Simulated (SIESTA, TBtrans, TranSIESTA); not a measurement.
# Green-function transport: Ti chain with one C atom in line, part 4 of 4

Wanted: T(E) and the current-voltage curve of Ti chain with one C atom in line. The current runs along the third cell vector; the first and last atoms are layers of the leads.

SIESTA 5.4.2, TranSIESTA 5.4.2 and TBtrans 5.4.2; PBE, numerical atomic orbitals (DZP), PseudoDojo norm-conserving files converted to PSML; Green functions with half-infinite leads (the session's first sound run).

So far, transmission at the Fermi level: step 4 (transmission at zero bias, case first run) 2.40; step 6 (bias -0.3 V) 2.39; step 8 (bias -0.6 V) 2.34; step 11 (bias -0.9 V) 2.24.

## 13. The I-V curve, case first run

This step: PBE, numerical atomic orbitals (DZP), PseudoDojo norm-conserving files converted to PSML; open system by non-equilibrium Green functions (SIESTA post-processed).

The currents of all voltages are gathered, beside the estimate that a fixed zero-bias T(E) would give.

Current through one cell, both spins against bias:

```tsv
bias (V)	self-consistent (μA)	from the zero-bias transmission (μA)
0.000	0	0
-0.300	-55.8	-57.4
-0.600	-109	-114
-0.900	-156	-170
```

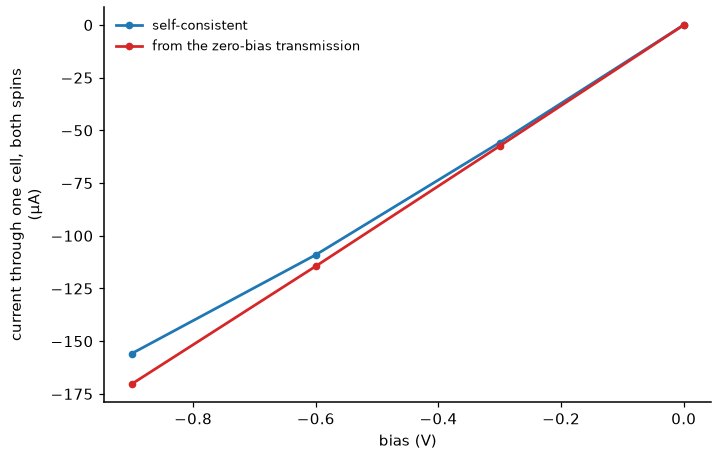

Current through one cell, both spins against bias.

## 14. Self-consistent junction, 0 V: eta = 0.001 and pseudo = "dojo-sr-pbe-0.5-standard"

This step: PBE, numerical atomic orbitals (DZP), PseudoDojo norm-conserving files converted to PSML; open system by non-equilibrium Green functions (TranSIESTA 5.4.2).

Changed here: eta 0.001 eV, files dojo-sr-pbe-0.5-standard. The broadening keeps the self-energies finite; too much of it smears T(E).

Input file DEV.fdf:

```
SystemLabel DEV
NumberOfAtoms 13
NumberOfSpecies 2
%block ChemicalSpeciesLabel
  1 22 Ti
  2 6 C
%endblock ChemicalSpeciesLabel
LatticeConstant 1.0 Ang
%block LatticeVectors
  9.000000 0.000000 0.000000
  0.000000 9.000000 0.000000
  0.000000 0.000000 28.698200
%endblock LatticeVectors
AtomicCoordinatesFormat Ang
%block AtomicCoordinatesAndAtomicSpecies
  4.500000 4.500000 1.150000 1
  4.500000 4.500000 3.450000 1
  4.500000 4.500000 5.750000 1
  4.500000 4.500000 8.050000 1
  4.500000 4.500000 10.350000 1
  4.500000 4.500000 12.650000 1
  4.500000 4.500000 14.349100 2
  4.500000 4.500000 16.048200 1
  4.500000 4.500000 18.348200 1
  4.500000 4.500000 20.648200 1
  4.500000 4.500000 22.948200 1
  4.500000 4.500000 25.248200 1
  4.500000 4.500000 27.548200 1
%endblock AtomicCoordinatesAndAtomicSpecies
XC.Functional GGA
XC.Authors PBE
PAO.BasisSize DZP
PAO.EnergyShift 0.01 Ry
PAO.SplitNorm 0.15
Mesh.Cutoff 300 Ry
ElectronicTemperature 300 K
Spin non-polarized
MaxSCFIterations 200
SCF.MustConverge true
SCF.DM.Tolerance 0.002
SCF.H.Tolerance 0.03 eV
TS.SCF.DM.Tolerance 0.0001
TS.SCF.H.Tolerance 2.205e-04 Ry
SCF.Mixer.Method Pulay
SCF.Mixer.Weight 0.1
SCF.Mixer.History 10
WriteMullikenPop 1
%block kgrid.MonkhorstPack
  1 0 0 0.0
  0 1 0 0.0
  0 0 6 0.0
%endblock kgrid.MonkhorstPack
%block TS.Elecs
  Left
  Right
%endblock TS.Elecs
%block TS.Elec.Left
  HS ELEC.TSHS
  DM-init bulk
  chemical-potential Left
  semi-inf-direction -A3
  electrode-position 1
  bulk true
  Eta 0.001 eV
  Out-of-core true
  tbt.Out-of-core false
%endblock TS.Elec.Left
%block TS.Elec.Right
  HS ELEC.TSHS
  DM-init bulk
  chemical-potential Right
  semi-inf-direction +A3
  electrode-position end -1
  bulk true
  Eta 0.001 eV
  Out-of-core true
  tbt.Out-of-core false
%endblock TS.Elec.Right
%block TS.ChemPots
  Left
  Right
%endblock TS.ChemPots
%block TS.ChemPot.Left
  mu V/2
  contour.eq
    begin
      C-Left
      T-Left
    end
%endblock TS.ChemPot.Left
%block TS.Contour.C-Left
  part circle
  from -80.0 eV + V/2 to -10 kT + V/2
  points 40
  method g-legendre
%endblock TS.Contour.C-Left
%block TS.Contour.T-Left
  part tail
  from prev to inf
  points 10
  method g-fermi
%endblock TS.Contour.T-Left
%block TS.ChemPot.Right
  mu -V/2
  contour.eq
    begin
      C-Right
      T-Right
    end
%endblock TS.ChemPot.Right
%block TS.Contour.C-Right
  part circle
  from -80.0 eV - V/2 to -10 kT - V/2
  points 40
  method g-legendre
%endblock TS.Contour.C-Right
%block TS.Contour.T-Right
  part tail
  from prev to inf
  points 10
  method g-fermi
%endblock TS.Contour.T-Right
TS.Elecs.Neglect.Principal true
TS.Contours.Eq.Pole 2.5 eV
%block TS.Contours.nEq
  neq
%endblock TS.Contours.nEq
%block TS.Contour.nEq.neq
  part line
  from -|V|/2 - 5 kT to |V|/2 + 5 kT
  delta 0.02 eV
  method mid-rule
%endblock TS.Contour.nEq.neq
SaveElectrostaticPotential true
DM.UseSaveDM true
SolutionMethod transiesta
TS.Voltage 0 eV
TS.SCF.dQ.Converge false
TS.Contours.nEq.Eta 0.005 eV
```

The run is started by

```bash
$ OMP_NUM_THREADS=1 mpirun -n 2 siesta DEV.fdf > main.v0.scf0.out
```

The log of the run:

```text
[...]
initatomlists: Number of atoms, orbitals, and projectors:     13   241   224
siesta: k-grid: Number of k-points = 4
ts: Voltage                                         =    0.0000 Volts
Attempting to read DM, EDM from TSDE file... Failed...
Attempting to read DM from file... Failed...
InitMesh: MESH = 96 x 96 x 300 = 2764800
[...]
iscf     Eharris(eV)        E_KS(eV)     FreeEng(eV)     dDmax    Ef(eV) dHmax(eV)
[...]
ts-scf:   12   -24795.866412   -24795.839344   -24795.839344  0.001110 -2.918114  0.060096
[...]
ts-q:    51.120    46.996     0.940    46.996     0.940 -0.493E-02
ts-scf:   15   -24795.813151   -24795.813837   -24795.813837  0.000050 -2.918114  0.000407
[...]
SCF Convergence by DM+H criterion
max |DM_out - DM_in|         :     0.0000502840
max |H_out - H_in|      (eV) :     0.0004067335
     Q(TS) - Q(dev)          :    -0.0049254006
SCF cycle converged after 15 iterations
Total charge                  [Q]  :    147.99507
Excess charge                [dQ]  : -4.92540E-03
siesta:         Total =  -19486.303543
siesta:         Fermi =      -2.918114
dhscf: Vacuum level (max, mean) =    0.194017   -0.144232 eV
Job completed
```

The job ended after 67 s (2 MPI ranks of Arm Neoverse V1, shared host; peak memory 0.76 GiB).

Numbers from this step:

```yaml
excess_charge_of_the_open_region: -0.00493 e
```

The open region is not held to a fixed charge; it ends 0.0049 electron under neutrality, which is small. The largest force on an atom between the electrode layers and over 3 Å from them is 4.0 eV/Å, so this geometry lies far from its minimum at this level.

## 15. T(E) at 0 V: eta = 0.001 and pseudo = "dojo-sr-pbe-0.5-standard"

This step: PBE, numerical atomic orbitals (DZP), PseudoDojo norm-conserving files converted to PSML; open system by non-equilibrium Green functions (TBtrans 5.4.2).

Input file TBT.fdf:

```
TS.Voltage 0 eV
%block TBT.k
  1 0 0 0.0
  0 1 0 0.0
  0 0 1 0.0
%endblock TBT.k
%block TBT.Contour.line
  from -2.0125 eV to 2.0125 eV
  delta 0.025 eV
  method mid-rule
%endblock TBT.Contour.line
TBT.T.Bulk true
TBT.DOS.Gf true
TBT.T.Eig 3
TBT.Elecs.Eta 0.001 eV
TBT.DOS.A true
TBT.Current.Orb true
%include DEV.fdf
```

The run is started by

```bash
$ OMP_NUM_THREADS=1 mpirun -n 2 tbtrans TBT.fdf > main.v0.tbt0.out
```

The log of the run:

```text
[set-up: chosen lines alone; mixer, timer, moment and ruler lines and repeats of a warning are left out throughout]
                           *  WELCOME TO TBtrans  *
reinit: Reading from file TBT.fdf
reinit: System Label: DEV
tbt: Number of transport k-points = 1
tbt: Electronic temperature (reference)             =  300.0000 K
tbt: No applied bias
tbt:           >> Electrodes <<
tbt: >> Left
tbt:   Chemical shift                               =    0.000000 eV
tbt:   Electronic temperature                       =  300.000000 K
[...]
tbt:   Chemical shift                               =    0.000000 eV
tbt:   Electronic temperature                       =  300.000000 K
tbt:   Electrode self-energy imaginary Eta          =  0.1000E-02 eV
ts:              >> TBtrans contour <<
 Left principal cell is perfect!
 Right principal cell is perfect!
Region (5): [A]-device
  [ 5 -- 9 ]
  [ 1 -- 4 ]
  [ 5 -- 8 ]
  [ 10 -- 13 ]
  [ 6 -- 9 ]
Region (2): [TRI] device region
tbt: [memory] sum of electrode and sparse: 1.199 MB
tbt: Estimated file size of DEV.TBT.nc: 4.346 MB
[...]
Currents (ensure entire Fermi function window):
Left -> Right, V [V] / I [A]:  0.00000     V /  0.00000     A
Left -> Right, V [V] / P [W]:  0.00000     V /  0.00000     W
```

The job ended after 4.3 s (2 MPI ranks; peak memory 0.2 GiB).

Numbers from this step:

```yaml
transmission_at_the_fermi_level: 2.396
open_channels_of_the_lead: 3.984
conductance: 2.450 G₀
thermopower: -4.819 μV/K
```

One spin. Table of transmission by energy, zero at the Fermi level:

```tsv
energy (eV)	transmission
-2.0000	0.455
-1.7500	0.379
-1.5000	0.249
-1.2500	0.702
-1.0000	1.20
-0.7500	1.76
-0.5000	2.08
-0.2500	2.27
0.0000	2.40
0.2500	2.62
0.3250	2.62
0.5000	2.61
0.7500	2.53
1.0000	1.01
1.2500	1.00
1.5000	1.01
1.7500	1.02
2.0000	1.02
```

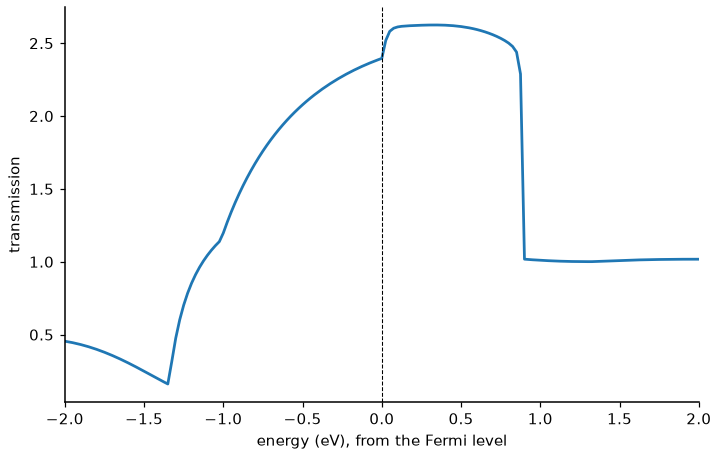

Transmission, plotted against energy.

The conductance is 2.45 G0, within 0.5 % of that of the case first run.

## 16. The I-V curve, case eta 0.001 eV, files …

This step: PBE, numerical atomic orbitals (DZP), PseudoDojo norm-conserving files converted to PSML; open system by non-equilibrium Green functions (SIESTA post-processed).

Table of current through one cell, both spins by bias:

```tsv
bias (V)	self-consistent (μA)	from the zero-bias transmission (μA)
0.000	0	0
-0.300	-55.7	-57.3
-0.600	-110	-114
```

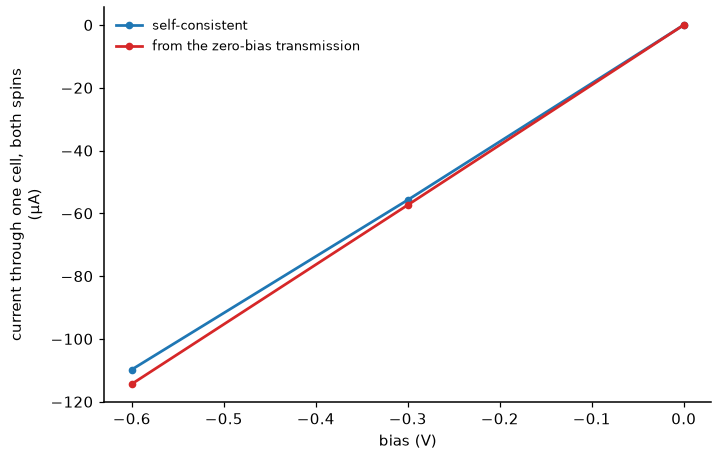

Current through one cell, both spins, plotted against bias.

## 17. Results

```
conductance, first run                                          : 2.45 G₀
conductance, eta 0.001 eV, files dojo-sr-pbe-0.5-standard       : 2.45 G₀
current at -0.9 V, first run                                    : -156 μA
current at -0.6 V, eta 0.001 eV, files dojo-sr-pbe-0.5-standard : -110 μA
```

**Reading.** The junction conducts 2.45 G0 at zero bias and carries -156 μA at -0.9 V. In the case first run the junction passes 51 % of what the lead's channels allow (their thermal mean is 4.76). At -0.9 V the self-consistent current is 0.92 times what the zero-bias transmission gives. The geometry stands as built, unrelaxed; at zero bias the first case bears forces up to 4.0 eV/Å on atoms away from the electrode layers. No spin polarisation was allowed, although thin structures of Ti can carry moments. A band edge of the lead lies within 0.04 eV of the Fermi level in the cases first run and eta 0.001 eV, files dojo-sr-pbe-0.5-standard, so small shifts move those values. The leads are evenly spaced chains of single atoms, an idealisation: real ones can dimerise or buckle, and some carry moments. Of the session's 18 records, 5 are not shown: repeated electrode runs and relaxations, cycles of the same form as earlier ones, some side tests of settings, or summaries that rest on unsound runs.

[Logs are printed without paths, hosts, clocks, repeated set-up lines and the standing remarks that a program may print on its own settings, such as how far it seeks lower states.]

[Hosts, paths, dates, database ids (printed as entryN), source tags and the programs' standing remarks are cut or masked in the printed files.]

[The hand estimate by Mott's formula is printed only where it lies within 25 % of the full integral.]
